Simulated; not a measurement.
# KCd3: one candidate structure, part 2 of 3

Aim: relax KCd3 from this start, ReO3 type (Pm-3m, No. 221), and see where it ends.

DFT PBE, scalar-relativistic, plane waves, PAW. Earlier steps stand in the parts before.

### 3 Coarse relaxation

File input.yaml:

```yaml
crystal:
  lattice:
    - [5.1246137863, 0.0, 0.0]
    - [0.0, 5.1246137863, 0.0]
    - [0.0, 0.0, 5.1246137863]
  atoms:
    - { symbol: K, position: [0.0, 0.0, 0.0] }
    - { symbol: Cd, position: [0.5, 0.0, 0.0] }
    - { symbol: Cd, position: [0.0, 0.5, 0.0] }
    - { symbol: Cd, position: [0.0, 0.0, 0.5] }
basis:
  ecutwfc: 420
kpoints:
  mp_grid: { grid: [4, 4, 4] }
hamiltonian:
  xc: pbe
scf:
  occupations: { method: gaussian, width: 0.1 }
  lower_state_search: "off"
output:
  forces: true
  stress: true
  eigenvalues: true
relax:
  adjacent_minimum: "off"
  f_tol: 0.04
  max_steps: 70
  cell: { stress_tol: 0.4 }
```

Command:

```
$ dft run input.yaml --threads 1 --pin off --max-ram 2560MiB --backend cpu --events-out ev --progress --plain --runs-dir out
```

Log:

```text
Warning: RAYON_NUM_THREADS=1 ignored (pool sized by the plan → 1); use --threads N
Engine: dft, aarch64-unknown-linux-gnu
Pseudopotentials: kind: paw
Pseudopotential: K, paw, valence charge 9, recommended cutoff 420 eV (normal), K.paw
Pseudopotential: Cd, paw, valence charge 20, recommended cutoff 420 eV (normal), Cd.paw
Functional definition: PBE
  parameter kappa = 0.804
  parameter beta = 0.06672455060314922
  exchange = pbe_x(kappa = kappa, mu = beta*pi^2/3)
  correlation = pbe_c(beta = beta)
Crystal: 4 atoms, lattice volume = 134.581 Å³
Basis set: ecut = 420 eV, 2601 PW (Γ), exchange–correlation on 72×72×72 points (8 copies of the dense FFT grid, shifted against one another)
Bands: 42, of which v1, the nominal top of the filled ones, is band 35 counted from 1 (34 counted from 0)
Symmetry: 48 space group operations
Space group: Pm-3m (ITA 221), of the structure as read, at distance tolerance 5.1e-5 Å
k-points: 10 of 64
Non-local potential: K, projectors of the file, l = 0: 3, l = 1: 2, l = 2: 2
Non-local potential: Cd, projectors of the file, l = 0: 3, l = 1: 2, l = 2: 2, l = 3: 1
PAW form: soft (Blöchl's): semilocal exchange-correlation on the pseudo side does not see the compensation charge
PAW one-centre angular grid: K, 110 points (default); XC on 64 Gauss nodes
PAW one-centre angular grid: Cd, 590 points (default); XC on 64 Gauss nodes
Initial density: superposition of atomic densities (neutral atoms: chi_scale 0, normalization atom), corrected by the library's trained network
Initial wavefunctions: pseudopotential atomic-orbital guess
Functional: x = pbe(κ = 0.804, μ = 0.2195149727645171), c = pbe(β = 0.06672455060314922)
SCF iter   1: F=—  HF=-26294.897911 eV  |F-HF|=—  |Δ(HF+E_count)|=         —  Δρ=3.62e-3  dr2=2.45e-2  ethr=1.77e-3  ⟨swp⟩=9.1  Hψ=1802  notcnv=0
preconditioner: auto → LDOS  [metal: Δε(μ)=0.042 eV  Ē_g=11.969 eV  σ=0.100 eV  W_gap=0.23  n_scr=26 (ndim 8)  ℏωp=21.0 eV  f_vac=0.200  D(μ)=4.26/eV (n_scr^D=26)  β→1.0]
SCF iter   2: F=—  HF=-26294.896211 eV  |F-HF|=—  |Δ(HF+E_count)|=   1.70e-3  Δρ=2.37e-3  dr2=5.29e-3  ethr=3.55e-5  ⟨swp⟩=2.0  Hψ=782  notcnv=0  defer=11
SCF iter   3: F=—  HF=-26294.896315 eV  |F-HF|=—  |Δ(HF+E_count)|=   1.04e-4  Δρ=1.23e-3  dr2=1.95e-3  ethr=7.66e-6  ⟨swp⟩=2.0  Hψ=732  notcnv=0  defer=13
SCF iter   4: F=—  HF=-26294.895956 eV  |F-HF|=—  |Δ(HF+E_count)|=   3.59e-4  Δρ=4.49e-4  dr2=3.67e-4  ethr=2.83e-6  ⟨swp⟩=2.1  Hψ=603  notcnv=0  defer=11
SCF iter   5: F=—  HF=-26294.895865 eV  |F-HF|=—  |Δ(HF+E_count)|=   9.08e-5  Δρ=1.43e-4  dr2=6.52e-5  ethr=5.32e-7  ⟨swp⟩=2.0  Hψ=632  notcnv=0  defer=13
SCF iter   6: F=—  HF=-26294.896012 eV  |F-HF|=—  |Δ(HF+E_count)|=   1.47e-4  Δρ=4.10e-5  dr2=5.87e-6  ethr=9.45e-8  ⟨swp⟩=2.1  Hψ=627  notcnv=0  defer=13
SCF iter   7: F=—  HF=-26294.896011 eV  |F-HF|=—  |Δ(HF+E_count)|=   7.13e-7  Δρ=7.27e-6  dr2=1.41e-7  ethr=8.51e-9  ⟨swp⟩=2.0  Hψ=627  notcnv=0  defer=13
SCF iter   8: F=-26294.896011 eV  HF=-26294.896011 eV  |F-HF|=6.32e-9  |Δ(HF+E_count)|=   9.81e-8  Δρ=1.21e-6  dr2=2.33e-9  ethr=1.45e-10  ⟨swp⟩=9.3  Hψ=1797  notcnv=0
SCF 1 converged in 8 iterations: F = -26294.896011 eV  dr2 = 2.33e-9
relax step   1: F+E_penalty+E_count = -26294.89601103 eV  Δ(F+E_penalty+E_count) = +0.000e0 eV  max|allowed force component| = 4.917e-29 eV/Å  Δτ_max = 0.0000 Å  P = +14.202 GPa  Ω = 134.581 Å³  (8 SCF iters, dr2 threshold 1.00e-7 eV, accepted)
Crystal: 4 atoms, lattice volume = 155.238 Å³
Basis set: ecut = 420 eV, 2969 PW (Γ), exchange–correlation on 72×72×72 points (8 copies of the dense FFT grid, shifted against one another)
Initial density: handed on by an earlier stage of this run
Initial wavefunctions: those handed on with the density
iter 1 solved again at ethr=3.21e-5 eV; its pass at ethr=3.10e-3 eV (dr2=2.21e-2 eV) is discarded
SCF iter   1: F=—  HF=-26296.343575 eV  |F-HF|=—  |Δ(HF+E_count)|=         —  Δρ=3.04e-3  dr2=2.32e-2  ethr=3.21e-5  ⟨swp⟩=2.0  Hψ=2110  notcnv=0
preconditioner: auto → LDOS  [metal: Δε(μ)=0.021 eV  Ē_g=11.636 eV  σ=0.100 eV  W_gap=0.12  n_scr=32 (ndim 8)  ℏωp=19.5 eV  f_vac=0.245  D(μ)=4.24/eV (n_scr^D=26)  β→1.0]
SCF iter   2: F=—  HF=-26296.341731 eV  |F-HF|=—  |Δ(HF+E_count)|=   1.84e-3  Δρ=3.83e-3  dr2=1.74e-2  ethr=3.21e-5  ⟨swp⟩=2.0  Hψ=809  notcnv=0
SCF iter   3: F=—  HF=-26296.336909 eV  |F-HF|=—  |Δ(HF+E_count)|=   4.82e-3  Δρ=8.70e-4  dr2=1.45e-3  ethr=2.52e-5  ⟨swp⟩=2.0  Hψ=771  notcnv=0
SCF iter   4: F=—  HF=-26296.336607 eV  |F-HF|=—  |Δ(HF+E_count)|=   3.02e-4  Δρ=2.05e-4  dr2=1.64e-4  ethr=2.11e-6  ⟨swp⟩=2.0  Hψ=600  notcnv=0
SCF iter   5: F=—  HF=-26296.336668 eV  |F-HF|=—  |Δ(HF+E_count)|=   6.07e-5  Δρ=8.48e-5  dr2=1.93e-5  ethr=2.37e-7  ⟨swp⟩=2.0  Hψ=645  notcnv=0
SCF iter   6: F=—  HF=-26296.336671 eV  |F-HF|=—  |Δ(HF+E_count)|=   2.98e-6  Δρ=1.86e-5  dr2=1.36e-6  ethr=2.80e-8  ⟨swp⟩=2.0  Hψ=645  notcnv=0
SCF iter   7: F=-26296.336672 eV  HF=-26296.336672 eV  |F-HF|=9.00e-8  |Δ(HF+E_count)|=   9.91e-7  Δρ=4.38e-6  dr2=5.48e-8  ethr=5.80e-10  ⟨swp⟩=7.6  Hψ=1683  notcnv=0
SCF 2 converged in 7 iterations: F = -26296.336672 eV  dr2 = 5.48e-8
relax step   2: F+E_penalty+E_count = -26296.33667202 eV  Δ(F+E_penalty+E_count) = -1.441e0 eV  max|allowed force component| = 5.483e-29 eV/Å  Δτ_max = 0.0000 Å  P = +8.720 GPa  Ω = 155.238 Å³  energy of the carried Pulay correction = -3.802e-3 eV  (7 SCF iters, dr2 threshold 4.00e-7 eV, accepted)
Crystal: 4 atoms, lattice volume = 177.909 Å³
Basis set: ecut = 420 eV, 3431 PW (Γ), exchange–correlation on 72×72×72 points (8 copies of the dense FFT grid, shifted against one another)
iter 1 solved again at ethr=2.18e-5 eV; its pass at ethr=3.10e-3 eV (dr2=1.50e-2 eV) is discarded
SCF iter   1: F=—  HF=-26297.302633 eV  |F-HF|=—  |Δ(HF+E_count)|=         —  Δρ=2.23e-3  dr2=1.49e-2  ethr=2.18e-5  ⟨swp⟩=2.0  Hψ=2205  notcnv=0
preconditioner: auto → LDOS  [insulator: Δε(μ)=0.281 eV  Ē_g=11.363 eV  σ=0.100 eV  W_gap=0.54  n_scr=32 (ndim 8)  ℏωp=18.3 eV  f_vac=0.276  D(μ)=5.83/eV (n_scr^D=32)  ε∞_Penn≈3.6  β→1.0]
SCF iter   2: F=—  HF=-26297.299687 eV  |F-HF|=—  |Δ(HF+E_count)|=   2.95e-3  Δρ=2.58e-3  dr2=9.17e-3  ethr=2.17e-5  ⟨swp⟩=2.9  Hψ=825  notcnv=0
SCF iter   3: F=—  HF=-26297.298030 eV  |F-HF|=—  |Δ(HF+E_count)|=   1.66e-3  Δρ=7.52e-4  dr2=1.15e-3  ethr=1.33e-5  ⟨swp⟩=2.0  Hψ=786  notcnv=0
SCF iter   4: F=—  HF=-26297.297825 eV  |F-HF|=—  |Δ(HF+E_count)|=   2.05e-4  Δρ=1.92e-4  dr2=1.33e-4  ethr=1.67e-6  ⟨swp⟩=2.0  Hψ=598  notcnv=0
SCF iter   5: F=—  HF=-26297.298500 eV  |F-HF|=—  |Δ(HF+E_count)|=   6.75e-4  Δρ=6.70e-5  dr2=1.44e-5  ethr=1.93e-7  ⟨swp⟩=2.1  Hψ=645  notcnv=0
SCF iter   6: F=—  HF=-26297.298504 eV  |F-HF|=—  |Δ(HF+E_count)|=   4.00e-6  Δρ=1.81e-5  dr2=1.44e-6  ethr=2.09e-8  ⟨swp⟩=2.0  Hψ=645  notcnv=0
SCF iter   7: F=-26297.298505 eV  HF=-26297.298505 eV  |F-HF|=9.05e-8  |Δ(HF+E_count)|=   9.51e-7  Δρ=4.16e-6  dr2=9.05e-8  ethr=5.80e-10  ⟨swp⟩=7.0  Hψ=1697  notcnv=0
SCF 3 converged in 7 iterations: F = -26297.298505 eV  dr2 = 9.05e-8
relax step   3: F+E_penalty+E_count = -26297.29850514 eV  Δ(F+E_penalty+E_count) = -9.618e-1 eV  max|allowed force component| = 3.154e-29 eV/Å  Δτ_max = 0.0000 Å  P = +5.229 GPa  Ω = 177.909 Å³  energy of the carried Pulay correction = -7.402e-3 eV  (7 SCF iters, dr2 threshold 4.00e-7 eV, accepted)
[... from here on, the SCF cycles and remarks between the steps are left out ...]
relax step   4: F+E_penalty+E_count = -26297.89810128 eV  Δ(F+E_penalty+E_count) = -5.996e-1 eV  max|allowed force component| = 1.417e-29 eV/Å  Δτ_max = 0.0000 Å  P = +2.286 GPa  Ω = 203.349 Å³  energy of the carried Pulay correction = -1.088e-2 eV  (7 SCF iters, dr2 threshold 4.00e-7 eV, accepted)
relax step   5: F+E_penalty+E_count = -26297.96304706 eV  Δ(F+E_penalty+E_count) = -6.495e-2 eV  max|allowed force component| = 1.436e-29 eV/Å  Δτ_max = 0.0000 Å  P = -1.633 GPa  Ω = 228.656 Å³  energy of the carried Pulay correction = -1.387e-2 eV  (6 SCF iters, dr2 threshold 4.00e-7 eV, accepted)
relax step   6: F+E_penalty+E_count = -26298.01080425 eV  Δ(F+E_penalty+E_count) = -4.776e-2 eV  max|allowed force component| = 1.492e-29 eV/Å  Δτ_max = 0.0000 Å  P = +0.267 GPa  Ω = 217.382 Å³  energy of the carried Pulay correction = -1.259e-2 eV  (6 SCF iters, dr2 threshold 4.00e-7 eV, accepted)
relax step   7: F+E_penalty+E_count = -26298.28676267 eV  Δ(F+E_penalty+E_count) = -2.760e-1 eV  max|allowed force component| = 3.680e-29 eV/Å  Δτ_max = 0.0000 Å  P = +2.722 GPa  Ω = 217.382 Å³  stress off target by 2.72e0 GPa  SCF on the basis re-selected at this cell (its energy is not comparable with the rows above)  (7 SCF iters)
relax step   8: F+E_penalty+E_count = -26298.50700748 eV  Δ(F+E_penalty+E_count) = -2.202e-1 eV  max|allowed force component| = 1.649e-28 eV/Å  Δτ_max = 0.0000 Å  P = +2.052 GPa  Ω = 232.385 Å³  energy of the carried Pulay correction = -1.696e-3 eV  (6 SCF iters, dr2 threshold 4.00e-7 eV, accepted)
relax step   9: F+E_penalty+E_count = -26298.79831548 eV  Δ(F+E_penalty+E_count) = -2.913e-1 eV  max|allowed force component| = 8.638e-29 eV/Å  Δτ_max = 0.0000 Å  P = +1.227 GPa  Ω = 261.880 Å³  energy of the carried Pulay correction = -4.724e-3 eV  (6 SCF iters, dr2 threshold 4.00e-7 eV, accepted)
relax step  10: F+E_penalty+E_count = -26298.97309960 eV  Δ(F+E_penalty+E_count) = -1.748e-1 eV  max|allowed force component| = 1.408e-29 eV/Å  Δτ_max = 0.0000 Å  P = +0.546 GPa  Ω = 293.771 Å³  energy of the carried Pulay correction = -7.611e-3 eV  (6 SCF iters, dr2 threshold 4.00e-7 eV, accepted)
relax step  11: F+E_penalty+E_count = -26298.99694671 eV  Δ(F+E_penalty+E_count) = -2.385e-2 eV  max|allowed force component| = 1.573e-29 eV/Å  Δτ_max = 0.0000 Å  P = -0.326 GPa  Ω = 325.491 Å³  energy of the carried Pulay correction = -1.016e-2 eV  (6 SCF iters, dr2 threshold 4.00e-7 eV, accepted)
relax step  12: F+E_penalty+E_count = -26299.00824024 eV  Δ(F+E_penalty+E_count) = -1.129e-2 eV  max|allowed force component| = 5.085e-29 eV/Å  Δτ_max = 0.0000 Å  P = +0.055 GPa  Ω = 312.871 Å³  energy of the carried Pulay correction = -9.179e-3 eV  (7 SCF iters, accepted)
relax step  13: F+E_penalty+E_count = -26299.06463964 eV  Δ(F+E_penalty+E_count) = -5.640e-2 eV  max|allowed force component| = 5.331e-29 eV/Å  Δτ_max = 0.0000 Å  P = +0.491 GPa  Ω = 312.871 Å³  stress off target by 4.91e-1 GPa  SCF on the basis re-selected at this cell (its energy is not comparable with the rows above)  (6 SCF iters)
relax step  14: F+E_penalty+E_count = -26299.10169648 eV  Δ(F+E_penalty+E_count) = -3.706e-2 eV  max|allowed force component| = 2.224e-29 eV/Å  Δτ_max = 0.0000 Å  P = +0.366 GPa  Ω = 327.257 Å³  energy of the carried Pulay correction = -1.152e-3 eV  (6 SCF iters, dr2 threshold 4.00e-7 eV, accepted)
relax step  15: F+E_penalty+E_count = -26299.15691854 eV  Δ(F+E_penalty+E_count) = -5.522e-2 eV  max|allowed force component| = 3.644e-29 eV/Å  Δτ_max = 0.0000 Å  P = +0.150 GPa  Ω = 364.155 Å³  energy of the carried Pulay correction = -3.755e-3 eV  (8 SCF iters, accepted)
relax step  16: F+E_penalty+E_count = -26299.16872325 eV  Δ(F+E_penalty+E_count) = -1.180e-2 eV  max|allowed force component| = 1.895e-29 eV/Å  Δτ_max = 0.0000 Å  P = -0.009 GPa  Ω = 394.844 Å³  energy of the carried Pulay correction = -5.606e-3 eV  (7 SCF iters, accepted)
Basis set: ecut = 420 eV, 7809 PW (Γ), exchange–correlation on 100×100×100 points (8 copies of the dense FFT grid, shifted against one another)
iter 1 solved again at ethr=3.80e-8 eV; its pass at ethr=3.10e-3 eV (dr2=2.62e-5 eV) is discarded
SCF iter   1: F=—  HF=-26299.174995 eV  |F-HF|=—  |Δ(HF+E_count)|=         —  Δρ=1.36e-4  dr2=8.42e-6  ethr=3.80e-8  ⟨swp⟩=3.9  Hψ=2969  notcnv=0
preconditioner: auto → LDOS  [insulator: Δε(μ)=0.153 eV  Ē_g=10.355 eV  σ=0.100 eV  W_gap=0.72  n_scr=56 (ndim 8)  ℏωp=12.3 eV  f_vac=0.490  D(μ)=2.20/eV (n_scr^D=6)  ε∞_Penn≈2.4  β→1.0]
SCF iter   2: F=—  HF=-26299.175107 eV  |F-HF|=—  |Δ(HF+E_count)|=   1.13e-4  Δρ=2.06e-5  dr2=1.49e-6  ethr=1.22e-8  ⟨swp⟩=2.4  Hψ=626  notcnv=0
SCF iter   3: F=—  HF=-26299.174823 eV  |F-HF|=—  |Δ(HF+E_count)|=   2.85e-4  Δρ=2.25e-5  dr2=1.48e-6  ethr=2.16e-9  ⟨swp⟩=2.0  Hψ=771  notcnv=0
SCF iter   4: F=—  HF=-26299.174822 eV  |F-HF|=—  |Δ(HF+E_count)|=   5.18e-7  Δρ=5.95e-6  dr2=1.10e-7  ethr=2.15e-9  ⟨swp⟩=2.0  Hψ=570  notcnv=0
SCF iter   5: F=—  HF=-26299.174822 eV  |F-HF|=—  |Δ(HF+E_count)|=   3.91e-8  Δρ=1.08e-6  dr2=3.42e-9  ethr=1.59e-10  ⟨swp⟩=2.0  Hψ=604  notcnv=0
SCF iter   6: F=-26299.174822 eV  HF=-26299.174822 eV  |F-HF|=6.18e-11  |Δ(HF+E_count)|=   1.24e-9  Δρ=1.72e-7  dr2=8.55e-11  ethr=3.71e-12  ⟨swp⟩=6.0  Hψ=1581  notcnv=0
SCF 17 converged in 6 iterations: F = -26299.174822 eV  dr2 = 8.55e-11
relax step  17: F+E_penalty+E_count = -26299.17482203 eV  Δ(F+E_penalty+E_count) = -6.099e-3 eV  max|allowed force component| = 1.147e-28 eV/Å  Δτ_max = 0.0000 Å  P = +0.019 GPa  Ω = 394.844 Å³  stress off target by 1.91e-2 GPa  SCF on the basis re-selected at this cell (its energy is not comparable with the rows above)  (6 SCF iters)
basis re-selected at this cell: Δ(F+E_penalty+E_count) = -6.099e-3 eV, ΔP = +0.029 GPa vs the last step (what re-selecting the basis moved, of the pressure what is left beyond the Pulay correction that the steps carried, after the strain that the cell walked since its last selection, with what the two solves' SCF thresholds leave and, on support functions, any second-order correction that the steps lacked; it is no measure of the basis error at this ecutwfc). The dense FFT grid was sized anew with the basis: this SCF ran on 50×50×50 points, the steps before it on 48×48×48, so part of this shift can come from that change (see relax.cell in the input reference). This SCF's stress stands 1.91e-2 GPa from its target on what of the cell is left free (relax.cell.stress_tol is 4.00e-1 GPa) and its largest allowed force component is 1.15e-28 eV/Å (relax.f_tol is 4.00e-2 eV/Å): within both
SCF converged after 6 iterations
Free energy (F): -26299.174822 eV
Harris-Foulkes:  -26299.174822 eV  (|F-HF|=6.18e-11)
Internal energy: -26299.163810 eV  (E = F + TS)
E sigma→0 (E₀):  -26299.169316 eV
Entropy (-TS):   -0.011012 eV (-2.753 meV/atom)
Fermi energy:    1.201207 eV
--- Per-component energies (eV) ---
  E_band       = -2150.802921
  E_kinetic    = 1768.599685
  E_local      = -17332.793514  (includes V_loc(G=0)·N_el)
  E_nonlocal   = 107.997384
  E_hartree    = 7889.138660
  E_xc         = -660.565766
  E_vxc        = -822.564372  (∫ρ·V_xc dr)
  E_paw        = -13030.832117  (= ΣΔE_a)
  E_vpaw       = -1650.318156  (= ΣTr[D̂ρ^β])
  E_aug_tail   = 0.000036  (compensation charges beyond the density's cutoff)
  E_ewald      = -5040.708177
  E_smearing   = -0.011012  (= −TS)
  E_closure    = 0.000000  (closes the sum)
  Σ components = -26299.174822   (vs F -26299.174822, Δ=0.00e0)
--- Forces (eV/Å), atoms counted from 1 ---
  atom   1  K      0.00000000     0.00000000    -0.00000000
  atom   2  Cd    -0.00000000     0.00000000     0.00000000
  atom   3  Cd     0.00000000     0.00000000    -0.00000000
  atom   4  Cd    -0.00000000    -0.00000000    -0.00000000
  max |Σ_I F_I| component: 1.51e-28 eV/Å
--- Stress (GPa, compression-positive) ---
        0.019074      -0.000000       0.000000
       -0.000000       0.019074       0.000000
        0.000000       0.000000       0.019074
  P = ⅓ Tr σ = 0.0191 GPa (0.191 kbar)
--- Band table (eV; the first three rows and the last of 10) ---
  k-point 0: bands = ["-102.1503", "-102.1503", "-102.1503", "-63.2111", "-63.2111", "-63.2111", "-63.2111", "-63.2111", "-63.2111", "-63.1980", "-63.1980", "-63.1980", "-30.8645", "-14.3638", "-14.3638", "-14.3638", "-8.0370", "-8.0249", "-8.0249", "-8.0249", "-8.0244", "-8.0244", "-8.0147", "-8.0147", "-8.0097", "-8.0097", "-8.0097", "-8.0026", "-7.9992", "-7.9992", "-7.9992", "-2.8541", "-1.7760", "-1.7760", "1.4511", "1.4511", "1.4511", "3.2862", "3.2862", "3.2862", "3.8428", "3.8820"]
  k-point 1: bands = ["-102.1503", "-102.1503", "-102.1503", "-63.2111", "-63.2111", "-63.2111", "-63.2111", "-63.2111", "-63.2111", "-63.1980", "-63.1980", "-63.1980", "-30.8645", "-14.3650", "-14.3638", "-14.3638", "-8.0345", "-8.0246", "-8.0244", "-8.0223", "-8.0211", "-8.0211", "-8.0146", "-8.0131", "-8.0100", "-8.0097", "-8.0097", "-8.0041", "-8.0027", "-8.0027", "-7.9992", "-2.7439", "-1.9190", "-1.7663", "1.5528", "1.5734", "1.5734", "2.8825", "2.8825", "2.9992", "3.0293", "3.7098"]
  k-point 2: bands = ["-102.1503", "-102.1503", "-102.1503", "-63.2111", "-63.2111", "-63.2111", "-63.2111", "-63.2111", "-63.2111", "-63.1980", "-63.1980", "-63.1980", "-30.8645", "-14.3662", "-14.3638", "-14.3638", "-8.0327", "-8.0243", "-8.0243", "-8.0194", "-8.0145", "-8.0134", "-8.0134", "-8.0111", "-8.0111", "-8.0107", "-8.0103", "-8.0088", "-8.0088", "-8.0065", "-7.9992", "-2.5718", "-2.1249", "-1.7565", "1.7741", "1.7741", "1.9011", "2.2062", "2.4538", "2.4538", "2.8341", "3.7074"]
  k-point 9: bands = ["-102.1503", "-102.1503", "-102.1503", "-63.2111", "-63.2111", "-63.2111", "-63.2111", "-63.2111", "-63.2111", "-63.1980", "-63.1980", "-63.1980", "-30.8645", "-14.3663", "-14.3663", "-14.3663", "-8.0211", "-8.0211", "-8.0211", "-8.0173", "-8.0173", "-8.0173", "-8.0152", "-8.0119", "-8.0119", "-8.0119", "-8.0080", "-8.0080", "-8.0017", "-8.0017", "-8.0017", "-2.0381", "-2.0381", "-2.0381", "0.2971", "1.4365", "1.4365", "1.4365", "2.9818", "2.9818", "3.9643", "4.3343"]
--- Relaxed structure (14 steps of the walk, 14 accepted, 3 SCFs on fresh bases) ---
  F+E_penalty+E_count = -26299.17482203 eV   max|allowed force component| = 1.147e-28 eV/Å   (the final SCF, on the basis selected at the relaxed cell)
  cell:  # Å, volume = 394.8443 Å³
    - [7.336269434428702, -6.371618232681107e-33, 7.061743129419864e-33]
    - [-7.334583204874724e-33, 7.336269434428702, 1.4123486258839727e-33]
    - [6.548161810916602e-33, 8.9876730738071e-34, 7.336269434428701]
  atoms:
    - { symbol: K, position: [-9.040053200855276e-46, -1.5844126326823978e-47, -8.901194565631414e-48] }
    - { symbol: Cd, position: [0.49999999999999994, -9.764785502439231e-46, 6.089627115474059e-47] }
    - { symbol: Cd, position: [2.5957890864415404e-46, 0.49999999999999994, -4.736139066283371e-47] }
    - { symbol: Cd, position: [-4.3978739645741024e-46, 3.879143789639409e-46, 0.5] }
```

Wall time 76 s (1 thread of Arm Neoverse V2, shared host); peak memory 0.53 GiB.

Step by step:

| step | energy from step 1 (eV/cell) | largest force component (eV/Å) | pressure (GPa) | volume (Å³) |
| --- | --- | --- | --- | --- |
| 1 | 0.0000 | 0.0000 | 14.20 | 134.58 |
| 2 | -1.4407 | 0.0000 | 8.72 | 155.24 |
| 3 | -2.4025 | 0.0000 | 5.23 | 177.91 |
| 4 | -3.0021 | 0.0000 | 2.29 | 203.35 |
| 5 | -3.0670 | 0.0000 | -1.63 | 228.66 |
| 6 | -3.1148 | 0.0000 | 0.27 | 217.38 |
| 7 | -3.3908 | 0.0000 | 2.72 | 217.38 |
| 8 | -3.6110 | 0.0000 | 2.05 | 232.38 |
| 9 | -3.9023 | 0.0000 | 1.23 | 261.88 |
| 10 | -4.0771 | 0.0000 | 0.55 | 293.77 |
| 11 | -4.1009 | 0.0000 | -0.33 | 325.49 |
| 12 | -4.1122 | 0.0000 | 0.05 | 312.87 |
| 13 | -4.1686 | 0.0000 | 0.49 | 312.87 |
| 14 | -4.2057 | 0.0000 | 0.37 | 327.26 |
| 15 | -4.2609 | 0.0000 | 0.15 | 364.15 |
| 16 | -4.2727 | 0.0000 | -0.01 | 394.84 |
| 17 | -4.2788 | 0.0000 | 0.02 | 394.84 |

Step 1 is the start. Steps 7, 13, 17 each repeat the geometry before them on a plane-wave basis chosen anew, so the energy can jump there without any move.

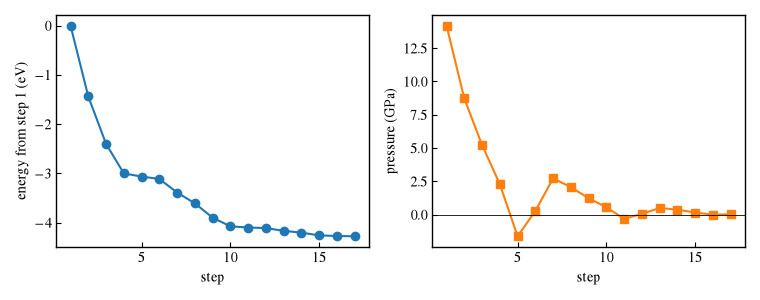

Energy and pressure along the relaxation.

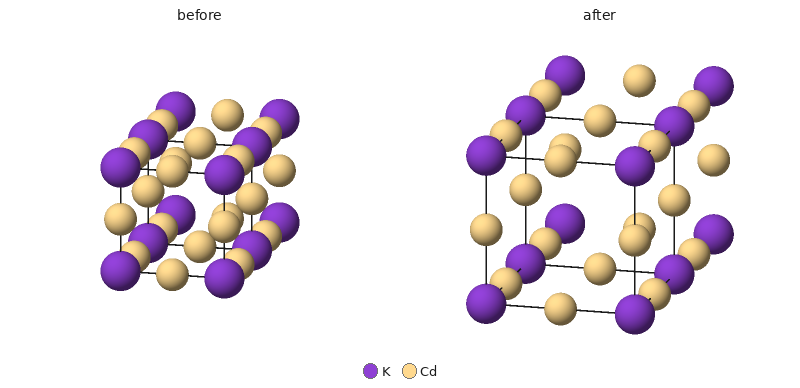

The structure before (left) and after (right) the relaxation, drawn at the same scale.

|  | before | after | change |
| --- | --- | --- | --- |
| a (Å) | 5.125 | 7.336 | +43.2 % |
| b (Å) | 5.125 | 7.336 | +43.2 % |
| c (Å) | 5.125 | 7.336 | +43.2 % |
| volume (Å³/atom) | 33.65 | 98.71 | +193.4 % |
| shortest distance (Å) | 2.562 | 3.668 | +43.2 % |
| space group (0.01 Å) | Pm-3m | Pm-3m | same |

The run keeps the 48 symmetry operations of the start, so it could not have lowered the symmetry.

[end of part 2 of 3]
